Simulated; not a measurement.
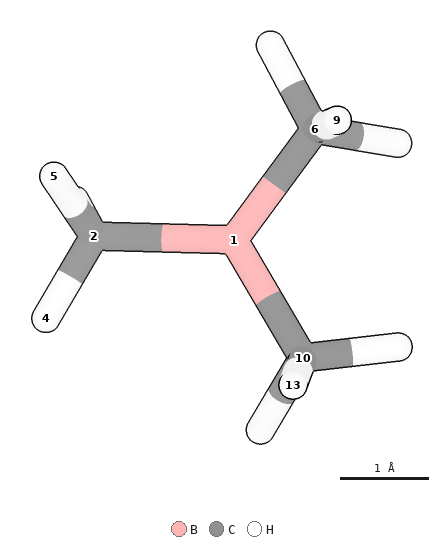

The input geometry (stick view, seen at a tilt; atoms are numbered from 1 in the order of the input). Bond lengths as drawn: B–C 1.57 to 1.63 Å and C–H 1.09 to 1.14 Å.

# Molecular dynamics, with input and output: C3H9B (part 1 of 3)

System: C3H9B.
Method: RKS PBE/STO-3G.

It belongs to a series of runs on one base structure; here: dynamics from the last frame of an earlier run. Figures and captions count atoms from 1; the log counts them from 0 in places.

Input
```yaml
crystal:
  periodic: [false, false, false]
  atoms:
    - { symbol: B, position_ang: [0.010449, 0.006065, 0.031957] }
    - { symbol: C, position_ang: [-0.029738, 0.059162, 1.659795] }
    - { symbol: H, position_ang: [0.226201, 1.070308, 2.047712] }
    - { symbol: H, position_ang: [-0.965872, -0.218262, 2.152511] }
    - { symbol: H, position_ang: [0.746351, -0.659762, 2.033716] }
    - { symbol: C, position_ang: [1.290893, 0.278752, -0.837089] }
    - { symbol: H, position_ang: [1.07981, 0.928629, -1.696982] }
    - { symbol: H, position_ang: [2.199774, 0.559097, -0.252091] }
    - { symbol: H, position_ang: [1.558135, -0.745503, -1.246934] }
    - { symbol: C, position_ang: [-1.272559, -0.30908, -0.852067] }
    - { symbol: H, position_ang: [-2.18644, 0.085685, -0.317507] }
    - { symbol: H, position_ang: [-1.141977, 0.008116, -1.900434] }
    - { symbol: H, position_ang: [-1.432464, -1.404051, -0.909458] }
basis:
  gaussian: { orbitals: STO-3G }
hamiltonian:
  xc: pbe
md:
  timestep: 0.5
  n_steps: 250
  ensemble: nvt_nose_hoover
  temperature: 200.0
  initial_velocities: maxwell_boltzmann
  seed: 649690
  temperature_schedule:
    - { n_steps: 62, end_temperature: 200.0 }
    - { n_steps: 188, end_temperature: 400.0 }
```

Machine: 1 thread of Intel Xeon (Sapphire Rapids), 32 GiB of memory available, shared host.

Run as:
```bash
dft run input.yaml --threads 1 --pin off --max-ram 2048MiB --backend cpu --events-out ev --progress --plain --runs-dir out
```

Log
```
Engine: dft, x86_64-unknown-linux-gnu
Functional definition: PBE
  parameter kappa = 0.804
  parameter beta = 0.06672455060314922
  exchange = pbe_x(kappa = kappa, mu = beta*pi^2/3)
  correlation = pbe_c(beta = beta)
433 factors; integrals over basis functions are off by at most 2.2e-5 eV
mean field evaluation 1: about -3881.5389 eV, gradient 9.6e0 eV
mean field evaluation 2: about -3881.4721 eV, gradient 1.1e1 eV
mean field evaluation 4: about -3881.7888 eV, gradient 3.2e-1 eV
mean field evaluation 8: about -3881.6307 eV, gradient 7.4e-3 eV
mean field -3881.63071505 eV, -142.6472977144 hartree, gradient 3.3e-5 eV, S^2 0.000000; 0 other end points of the search recorded, 0 dependent functions left out
the calculation of the forces begins
reference -3881.63074071 eV, -142.6472986573 hartree; 16, 16 occupied and 13, 13 virtual orbitals, 433 factors
md step     0: t =     0.00 fs  T =   200.0 K (target 200.0 K)  F+E_penalty+E_count = -3881.63071505 eV  E_kin = 0.284372 eV  conserved = -3881.34634305 eV  (20 SCF iters)
these checks for a lower state are left out or cut short: starts, cluster_reference, orbital_swaps, neighbouring_geometries, increment
433 factors; integrals over basis functions are off by at most 2.3e-5 eV
mean field evaluation 16: about -3881.6228 eV, gradient 2.2e-1 eV
mean field -3881.62307336 eV, -142.6470168875 hartree, gradient 1.2e-5 eV, S^2 0.000000; 0 other end points of the search recorded, 0 dependent functions left out
the calculation of the forces begins
reference -3881.62309901 eV, -142.6470178301 hartree; 16, 16 occupied and 13, 13 virtual orbitals, 433 factors
md step     1: t =     0.50 fs  T =   194.8 K (target 200.0 K)  F+E_penalty+E_count = -3881.62307336 eV  E_kin = 0.276952 eV  conserved = -3881.34612116 eV  (23 SCF iters)
[... from here on the SCF iterations and repeated set-up lines of each step are left out, up to the last step ...]
md step     2: t =     1.00 fs  T =   184.4 K (target 200.0 K)  F+E_penalty+E_count = -3881.60801218 eV  E_kin = 0.262257 eV  conserved = -3881.34575575 eV  (23 SCF iters)
md step     3: t =     1.50 fs  T =   172.9 K (target 200.0 K)  F+E_penalty+E_count = -3881.59123500 eV  E_kin = 0.245905 eV  conserved = -3881.34533171 eV  (23 SCF iters)
md step     4: t =     2.00 fs  T =   164.9 K (target 200.0 K)  F+E_penalty+E_count = -3881.57940431 eV  E_kin = 0.234443 eV  conserved = -3881.34496613 eV  (23 SCF iters)
md step     5: t =     2.50 fs  T =   164.2 K (target 200.0 K)  F+E_penalty+E_count = -3881.57822764 eV  E_kin = 0.233442 eV  conserved = -3881.34479517 eV  (23 SCF iters)
md step     6: t =     3.00 fs  T =   172.6 K (target 200.0 K)  F+E_penalty+E_count = -3881.59032089 eV  E_kin = 0.245413 eV  conserved = -3881.34492459 eV  (23 SCF iters)
md step     7: t =     3.50 fs  T =   188.7 K (target 200.0 K)  F+E_penalty+E_count = -3881.61361726 eV  E_kin = 0.268279 eV  conserved = -3881.34536394 eV  (23 SCF iters)
md step     8: t =     4.00 fs  T =   207.7 K (target 200.0 K)  F+E_penalty+E_count = -3881.64131313 eV  E_kin = 0.295366 eV  conserved = -3881.34598376 eV  (23 SCF iters)
md step     9: t =     4.50 fs  T =   223.3 K (target 200.0 K)  F+E_penalty+E_count = -3881.66393115 eV  E_kin = 0.317437 eV  conserved = -3881.34654220 eV  (23 SCF iters)
md step    10: t =     5.00 fs  T =   229.5 K (target 200.0 K)  F+E_penalty+E_count = -3881.67306029 eV  E_kin = 0.326337 eV  conserved = -3881.34678208 eV  (23 SCF iters)
md step    11: t =     5.50 fs  T =   224.2 K (target 200.0 K)  F+E_penalty+E_count = -3881.66524985 eV  E_kin = 0.318749 eV  conserved = -3881.34656734 eV  (23 SCF iters)
md step    12: t =     6.00 fs  T =   209.6 K (target 200.0 K)  F+E_penalty+E_count = -3881.64398974 eV  E_kin = 0.298075 eV  conserved = -3881.34598687 eV  (23 SCF iters)
md step    13: t =     6.50 fs  T =   192.0 K (target 200.0 K)  F+E_penalty+E_count = -3881.61827933 eV  E_kin = 0.273020 eV  conserved = -3881.34533599 eV  (23 SCF iters)
md step    14: t =     7.00 fs  T =   178.1 K (target 200.0 K)  F+E_penalty+E_count = -3881.59814875 eV  E_kin = 0.253286 eV  conserved = -3881.34494433 eV  (23 SCF iters)
md step    15: t =     7.50 fs  T =   172.2 K (target 200.0 K)  F+E_penalty+E_count = -3881.58970054 eV  E_kin = 0.244825 eV  conserved = -3881.34496301 eV  (23 SCF iters)
md step    16: t =     8.00 fs  T =   174.1 K (target 200.0 K)  F+E_penalty+E_count = -3881.59276390 eV  E_kin = 0.247561 eV  conserved = -3881.34529737 eV  (23 SCF iters)
md step    17: t =     8.50 fs  T =   180.5 K (target 200.0 K)  F+E_penalty+E_count = -3881.60219712 eV  E_kin = 0.256577 eV  conserved = -3881.34572365 eV  (21 SCF iters)
md step    18: t =     9.00 fs  T =   186.6 K (target 200.0 K)  F+E_penalty+E_count = -3881.61122218 eV  E_kin = 0.265286 eV  conserved = -3881.34605083 eV  (23 SCF iters)
md step    19: t =     9.50 fs  T =   188.7 K (target 200.0 K)  F+E_penalty+E_count = -3881.61443326 eV  E_kin = 0.268369 eV  conserved = -3881.34619142 eV  (23 SCF iters)
md step    20: t =    10.00 fs  T =   185.2 K (target 200.0 K)  F+E_penalty+E_count = -3881.60931913 eV  E_kin = 0.263318 eV  conserved = -3881.34614106 eV  (23 SCF iters)
md step    21: t =    10.50 fs  T =   176.3 K (target 200.0 K)  F+E_penalty+E_count = -3881.59648177 eV  E_kin = 0.250703 eV  conserved = -3881.34593130 eV  (23 SCF iters)
md step    22: t =    11.00 fs  T =   164.4 K (target 200.0 K)  F+E_penalty+E_count = -3881.57918392 eV  E_kin = 0.233742 eV  conserved = -3881.34560849 eV  (23 SCF iters)
md step    23: t =    11.50 fs  T =   153.0 K (target 200.0 K)  F+E_penalty+E_count = -3881.56258000 eV  E_kin = 0.217525 eV  conserved = -3881.34523657 eV  (23 SCF iters)
md step    24: t =    12.00 fs  T =   146.2 K (target 200.0 K)  F+E_penalty+E_count = -3881.55261068 eV  E_kin = 0.207897 eV  conserved = -3881.34491215 eV  (23 SCF iters)
md step    25: t =    12.50 fs  T =   147.6 K (target 200.0 K)  F+E_penalty+E_count = -3881.55440537 eV  E_kin = 0.209864 eV  conserved = -3881.34475906 eV  (23 SCF iters)
md step    26: t =    13.00 fs  T =   158.7 K (target 200.0 K)  F+E_penalty+E_count = -3881.57033058 eV  E_kin = 0.225686 eV  conserved = -3881.34488558 eV  (23 SCF iters)
md step    27: t =    13.50 fs  T =   178.2 K (target 200.0 K)  F+E_penalty+E_count = -3881.59837204 eV  E_kin = 0.253327 eV  conserved = -3881.34531288 eV  (23 SCF iters)
md step    28: t =    14.00 fs  T =   201.3 K (target 200.0 K)  F+E_penalty+E_count = -3881.63190732 eV  E_kin = 0.286286 eV  conserved = -3881.34592219 eV  (23 SCF iters)
md step    29: t =    14.50 fs  T =   221.9 K (target 200.0 K)  F+E_penalty+E_count = -3881.66160166 eV  E_kin = 0.315464 eV  conserved = -3881.34647468 eV  (23 SCF iters)
md step    30: t =    15.00 fs  T =   234.0 K (target 200.0 K)  F+E_penalty+E_count = -3881.67908322 eV  E_kin = 0.332743 eV  conserved = -3881.34671382 eV  (23 SCF iters)
md step    31: t =    15.50 fs  T =   235.4 K (target 200.0 K)  F+E_penalty+E_count = -3881.68080423 eV  E_kin = 0.334701 eV  conserved = -3881.34651246 eV  (23 SCF iters)
md step    32: t =    16.00 fs  T =   228.1 K (target 200.0 K)  F+E_penalty+E_count = -3881.66989363 eV  E_kin = 0.324362 eV  conserved = -3881.34597335 eV  (23 SCF iters)
md step    33: t =    16.50 fs  T =   217.8 K (target 200.0 K)  F+E_penalty+E_count = -3881.65456345 eV  E_kin = 0.309644 eV  conserved = -3881.34539008 eV  (23 SCF iters)
md step    34: t =    17.00 fs  T =   210.4 K (target 200.0 K)  F+E_penalty+E_count = -3881.64371634 eV  E_kin = 0.299152 eV  conserved = -3881.34506144 eV  (23 SCF iters)
md step    35: t =    17.50 fs  T =   209.5 K (target 200.0 K)  F+E_penalty+E_count = -3881.64247603 eV  E_kin = 0.297898 eV  conserved = -3881.34510093 eV  (23 SCF iters)
md step    36: t =    18.00 fs  T =   214.9 K (target 200.0 K)  F+E_penalty+E_count = -3881.65039800 eV  E_kin = 0.305539 eV  conserved = -3881.34540600 eV  (21 SCF iters)
md step    37: t =    18.50 fs  T =   223.4 K (target 200.0 K)  F+E_penalty+E_count = -3881.66287310 eV  E_kin = 0.317664 eV  conserved = -3881.34578072 eV  (23 SCF iters)
md step    38: t =    19.00 fs  T =   231.1 K (target 200.0 K)  F+E_penalty+E_count = -3881.67404097 eV  E_kin = 0.328571 eV  conserved = -3881.34606516 eV  (23 SCF iters)
md step    39: t =    19.50 fs  T =   234.7 K (target 200.0 K)  F+E_penalty+E_count = -3881.67930990 eV  E_kin = 0.333745 eV  conserved = -3881.34618110 eV  (23 SCF iters)
md step    40: t =    20.00 fs  T =   232.9 K (target 200.0 K)  F+E_penalty+E_count = -3881.67668885 eV  E_kin = 0.331204 eV  conserved = -3881.34611969 eV  (23 SCF iters)
md step    41: t =    20.50 fs  T =   226.3 K (target 200.0 K)  F+E_penalty+E_count = -3881.66703173 eV  E_kin = 0.321769 eV  conserved = -3881.34591367 eV  (23 SCF iters)
md step    42: t =    21.00 fs  T =   217.0 K (target 200.0 K)  F+E_penalty+E_count = -3881.65355560 eV  E_kin = 0.308598 eV  conserved = -3881.34562159 eV  (23 SCF iters)
md step    43: t =    21.50 fs  T =   208.4 K (target 200.0 K)  F+E_penalty+E_count = -3881.64090262 eV  E_kin = 0.296259 eV  conserved = -3881.34531905 eV  (23 SCF iters)
md step    44: t =    22.00 fs  T =   203.6 K (target 200.0 K)  F+E_penalty+E_count = -3881.63389019 eV  E_kin = 0.289478 eV  conserved = -3881.34509763 eV  (23 SCF iters)
md step    45: t =    22.50 fs  T =   205.1 K (target 200.0 K)  F+E_penalty+E_count = -3881.63601825 eV  E_kin = 0.291659 eV  conserved = -3881.34505493 eV  (23 SCF iters)
md step    46: t =    23.00 fs  T =   213.4 K (target 200.0 K)  F+E_penalty+E_count = -3881.64794828 eV  E_kin = 0.303395 eV  conserved = -3881.34525855 eV  (23 SCF iters)
md step    47: t =    23.50 fs  T =   226.2 K (target 200.0 K)  F+E_penalty+E_count = -3881.66653038 eV  E_kin = 0.321556 eV  conserved = -3881.34568900 eV  (23 SCF iters)
md step    48: t =    24.00 fs  T =   238.9 K (target 200.0 K)  F+E_penalty+E_count = -3881.68520243 eV  E_kin = 0.339719 eV  conserved = -3881.34620548 eV  (23 SCF iters)
md step    49: t =    24.50 fs  T =   246.4 K (target 200.0 K)  F+E_penalty+E_count = -3881.69622050 eV  E_kin = 0.350367 eV  conserved = -3881.34657993 eV  (23 SCF iters)
md step    50: t =    25.00 fs  T =   244.9 K (target 200.0 K)  F+E_penalty+E_count = -3881.69413330 eV  E_kin = 0.348251 eV  conserved = -3881.34660948 eV  (23 SCF iters)
md step    51: t =    25.50 fs  T =   234.4 K (target 200.0 K)  F+E_penalty+E_count = -3881.67876092 eV  E_kin = 0.333227 eV  conserved = -3881.34625807 eV  (23 SCF iters)
md step    52: t =    26.00 fs  T =   218.5 K (target 200.0 K)  F+E_penalty+E_count = -3881.65562743 eV  E_kin = 0.310633 eV  conserved = -3881.34571296 eV  (23 SCF iters)
md step    53: t =    26.50 fs  T =   202.9 K (target 200.0 K)  F+E_penalty+E_count = -3881.63308659 eV  E_kin = 0.288520 eV  conserved = -3881.34527851 eV  (23 SCF iters)
md step    54: t =    27.00 fs  T =   192.2 K (target 200.0 K)  F+E_penalty+E_count = -3881.61776442 eV  E_kin = 0.273306 eV  conserved = -3881.34516366 eV  (23 SCF iters)
md step    55: t =    27.50 fs  T =   187.6 K (target 200.0 K)  F+E_penalty+E_count = -3881.61142403 eV  E_kin = 0.266775 eV  conserved = -3881.34534871 eV  (21 SCF iters)
md step    56: t =    28.00 fs  T =   187.2 K (target 200.0 K)  F+E_penalty+E_count = -3881.61116551 eV  E_kin = 0.266207 eV  conserved = -3881.34565358 eV  (23 SCF iters)
md step    57: t =    28.50 fs  T =   187.7 K (target 200.0 K)  F+E_penalty+E_count = -3881.61206698 eV  E_kin = 0.266858 eV  conserved = -3881.34589961 eV  (23 SCF iters)
md step    58: t =    29.00 fs  T =   186.1 K (target 200.0 K)  F+E_penalty+E_count = -3881.60996093 eV  E_kin = 0.264650 eV  conserved = -3881.34599899 eV  (23 SCF iters)
md step    59: t =    29.50 fs  T =   181.2 K (target 200.0 K)  F+E_penalty+E_count = -3881.60292165 eV  E_kin = 0.257660 eV  conserved = -3881.34594738 eV  (24 SCF iters)
md step    60: t =    30.00 fs  T =   173.3 K (target 200.0 K)  F+E_penalty+E_count = -3881.59146406 eV  E_kin = 0.246368 eV  conserved = -3881.34578095 eV  (24 SCF iters)
md step    61: t =    30.50 fs  T =   164.0 K (target 200.0 K)  F+E_penalty+E_count = -3881.57803740 eV  E_kin = 0.233174 eV  conserved = -3881.34554810 eV  (24 SCF iters)
md step    62: t =    31.00 fs  T =   155.9 K (target 200.0 K)  F+E_penalty+E_count = -3881.56625549 eV  E_kin = 0.221644 eV  conserved = -3881.34529935 eV  (24 SCF iters)
md step    63: t =    31.50 fs  T =   151.7 K (target 200.5 K)  F+E_penalty+E_count = -3881.56005217 eV  E_kin = 0.215658 eV  conserved = -3881.34508680 eV  (24 SCF iters)
md step    64: t =    32.00 fs  T =   153.7 K (target 201.6 K)  F+E_penalty+E_count = -3881.56278853 eV  E_kin = 0.218519 eV  conserved = -3881.34497025 eV  (24 SCF iters)
md step    65: t =    32.50 fs  T =   163.1 K (target 202.7 K)  F+E_penalty+E_count = -3881.57626310 eV  E_kin = 0.231959 eV  conserved = -3881.34501511 eV  (24 SCF iters)
md step    66: t =    33.00 fs  T =   179.5 K (target 203.7 K)  F+E_penalty+E_count = -3881.59970309 eV  E_kin = 0.255162 eV  conserved = -3881.34526563 eV  (23 SCF iters)
md step    67: t =    33.50 fs  T =   199.9 K (target 204.8 K)  F+E_penalty+E_count = -3881.62916262 eV  E_kin = 0.284208 eV  conserved = -3881.34569637 eV  (23 SCF iters)
md step    68: t =    34.00 fs  T =   219.9 K (target 205.9 K)  F+E_penalty+E_count = -3881.65802993 eV  E_kin = 0.312612 eV  conserved = -3881.34617892 eV  (23 SCF iters)
md step    69: t =    34.50 fs  T =   234.4 K (target 206.9 K)  F+E_penalty+E_count = -3881.67907609 eV  E_kin = 0.333347 eV  conserved = -3881.34650962 eV  (23 SCF iters)
md step    70: t =    35.00 fs  T =   240.4 K (target 208.0 K)  F+E_penalty+E_count = -3881.68753870 eV  E_kin = 0.341822 eV  conserved = -3881.34651603 eV  (23 SCF iters)
md step    71: t =    35.50 fs  T =   237.9 K (target 209.0 K)  F+E_penalty+E_count = -3881.68363158 eV  E_kin = 0.338262 eV  conserved = -3881.34618559 eV  (23 SCF iters)
md step    72: t =    36.00 fs  T =   230.5 K (target 210.1 K)  F+E_penalty+E_count = -3881.67262176 eV  E_kin = 0.327744 eV  conserved = -3881.34570754 eV  (23 SCF iters)
md step    73: t =    36.50 fs  T =   223.2 K (target 211.2 K)  F+E_penalty+E_count = -3881.66192801 eV  E_kin = 0.317408 eV  conserved = -3881.34536061 eV  (21 SCF iters)
md step    74: t =    37.00 fs  T =   219.8 K (target 212.2 K)  F+E_penalty+E_count = -3881.65695036 eV  E_kin = 0.312489 eV  conserved = -3881.34531328 eV  (23 SCF iters)
md step    75: t =    37.50 fs  T =   220.7 K (target 213.3 K)  F+E_penalty+E_count = -3881.65850466 eV  E_kin = 0.313841 eV  conserved = -3881.34552513 eV  (23 SCF iters)
md step    76: t =    38.00 fs  T =   223.9 K (target 214.4 K)  F+E_penalty+E_count = -3881.66332462 eV  E_kin = 0.318371 eV  conserved = -3881.34582532 eV  (23 SCF iters)
md step    77: t =    38.50 fs  T =   226.0 K (target 215.4 K)  F+E_penalty+E_count = -3881.66658002 eV  E_kin = 0.321406 eV  conserved = -3881.34605432 eV  (23 SCF iters)
md step    78: t =    39.00 fs  T =   224.4 K (target 216.5 K)  F+E_penalty+E_count = -3881.66437129 eV  E_kin = 0.319126 eV  conserved = -3881.34613398 eV  (23 SCF iters)
md step    79: t =    39.50 fs  T =   218.0 K (target 217.6 K)  F+E_penalty+E_count = -3881.65507120 eV  E_kin = 0.309909 eV  conserved = -3881.34605904 eV  (23 SCF iters)
md step    80: t =    40.00 fs  T =   207.2 K (target 218.6 K)  F+E_penalty+E_count = -3881.63952208 eV  E_kin = 0.294558 eV  conserved = -3881.34586796 eV  (23 SCF iters)
md step    81: t =    40.50 fs  T =   194.0 K (target 219.7 K)  F+E_penalty+E_count = -3881.62049027 eV  E_kin = 0.275782 eV  conserved = -3881.34562014 eV  (23 SCF iters)
md step    82: t =    41.00 fs  T =   181.0 K (target 220.7 K)  F+E_penalty+E_count = -3881.60174794 eV  E_kin = 0.257292 eV  conserved = -3881.34537681 eV  (23 SCF iters)
md step    83: t =    41.50 fs  T =   170.8 K (target 221.8 K)  F+E_penalty+E_count = -3881.58708585 eV  E_kin = 0.242828 eV  conserved = -3881.34518996 eV  (23 SCF iters)
md step    84: t =    42.00 fs  T =   165.5 K (target 222.9 K)  F+E_penalty+E_count = -3881.57943720 eV  E_kin = 0.235278 eV  conserved = -3881.34510455 eV  (23 SCF iters)
md step    85: t =    42.50 fs  T =   165.9 K (target 223.9 K)  F+E_penalty+E_count = -3881.58012265 eV  E_kin = 0.235923 eV  conserved = -3881.34516026 eV  (23 SCF iters)
md step    86: t =    43.00 fs  T =   171.5 K (target 225.0 K)  F+E_penalty+E_count = -3881.58823300 eV  E_kin = 0.243838 eV  conserved = -3881.34537471 eV  (23 SCF iters)
md step    87: t =    43.50 fs  T =   179.8 K (target 226.1 K)  F+E_penalty+E_count = -3881.60042197 eV  E_kin = 0.255717 eV  conserved = -3881.34570805 eV  (23 SCF iters)
md step    88: t =    44.00 fs  T =   187.5 K (target 227.1 K)  F+E_penalty+E_count = -3881.61160588 eV  E_kin = 0.266593 eV  conserved = -3881.34604287 eV  (23 SCF iters)
md step    89: t =    44.50 fs  T =   191.0 K (target 228.2 K)  F+E_penalty+E_count = -3881.61680152 eV  E_kin = 0.271641 eV  conserved = -3881.34622077 eV  (23 SCF iters)
md step    90: t =    45.00 fs  T =   188.8 K (target 229.3 K)  F+E_penalty+E_count = -3881.61349933 eV  E_kin = 0.268455 eV  conserved = -3881.34613757 eV  (23 SCF iters)
md step    91: t =    45.50 fs  T =   181.8 K (target 230.3 K)  F+E_penalty+E_count = -3881.60315110 eV  E_kin = 0.258443 eV  conserved = -3881.34583547 eV  (23 SCF iters)
md step    92: t =    46.00 fs  T =   173.1 K (target 231.4 K)  F+E_penalty+E_count = -3881.59046748 eV  E_kin = 0.246131 eV  conserved = -3881.34549924 eV  (21 SCF iters)
md step    93: t =    46.50 fs  T =   166.3 K (target 232.4 K)  F+E_penalty+E_count = -3881.58064275 eV  E_kin = 0.236512 eV  conserved = -3881.34533086 eV  (23 SCF iters)
md step    94: t =    47.00 fs  T =   163.3 K (target 233.5 K)  F+E_penalty+E_count = -3881.57634577 eV  E_kin = 0.232183 eV  conserved = -3881.34540302 eV  (23 SCF iters)
md step    95: t =    47.50 fs  T =   163.3 K (target 234.6 K)  F+E_penalty+E_count = -3881.57658433 eV  E_kin = 0.232239 eV  conserved = -3881.34562854 eV  (23 SCF iters)
md step    96: t =    48.00 fs  T =   164.2 K (target 235.6 K)  F+E_penalty+E_count = -3881.57792700 eV  E_kin = 0.233403 eV  conserved = -3881.34585386 eV  (24 SCF iters)
md step    97: t =    48.50 fs  T =   163.3 K (target 236.7 K)  F+E_penalty+E_count = -3881.57679336 eV  E_kin = 0.232209 eV  conserved = -3881.34596443 eV  (24 SCF iters)
md step    98: t =    49.00 fs  T =   159.5 K (target 237.8 K)  F+E_penalty+E_count = -3881.57125957 eV  E_kin = 0.226768 eV  conserved = -3881.34592415 eV  (24 SCF iters)
md step    99: t =    49.50 fs  T =   152.9 K (target 238.8 K)  F+E_penalty+E_count = -3881.56170935 eV  E_kin = 0.217436 eV  conserved = -3881.34576166 eV  (24 SCF iters)
md step   100: t =    50.00 fs  T =   145.2 K (target 239.9 K)  F+E_penalty+E_count = -3881.55045869 eV  E_kin = 0.206461 eV  conserved = -3881.34554255 eV  (24 SCF iters)
md step   101: t =    50.50 fs  T =   138.6 K (target 241.0 K)  F+E_penalty+E_count = -3881.54077558 eV  E_kin = 0.197040 eV  conserved = -3881.34533908 eV  (24 SCF iters)
```

Timing: the PBE/STO-3G dynamics run behind this (13 atoms in its input) took 8.4 min on one thread of Intel Xeon Platinum 8488C (Sapphire Rapids). The machine was shared, and the program was a development build.
